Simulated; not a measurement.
# Bond angles in 50B₂O₃–25SiO₂–12CaO–12Na₂O (mol %) glass

A 50B₂O₃–25SiO₂–12CaO–12Na₂O (mol %) glass at 2.44 g/cm³. 62 atoms were held at 3000 K as a melt, then quenched to 300 K at 20 K/ps, with Guillot and Sator's pair potential (2007) with the boron terms of Wang and co-workers (2018). After that cell and atoms were relaxed with PBEsol, which took the density from 2.28 to 2.44 g/cm³.

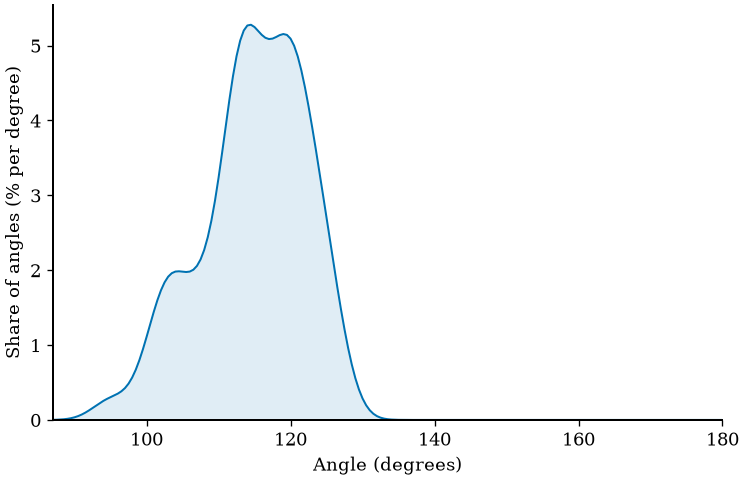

The O–B–O angles average 114.8° with a standard deviation of 7.1°; 11 of the 16 B atoms have three neighbours and 5 four, counted to 2.1 Å. The curve is smoothed by 2.5°.

Values given without a source come from calculations.

Measured cost: 4.2 min on 4 threads of Arm Neoverse V1, shared host (cell relaxation, PBEsol, Na2CaSi2B8O18, 62 atoms, k-mesh 1×1×1, cutoff 420 eV).
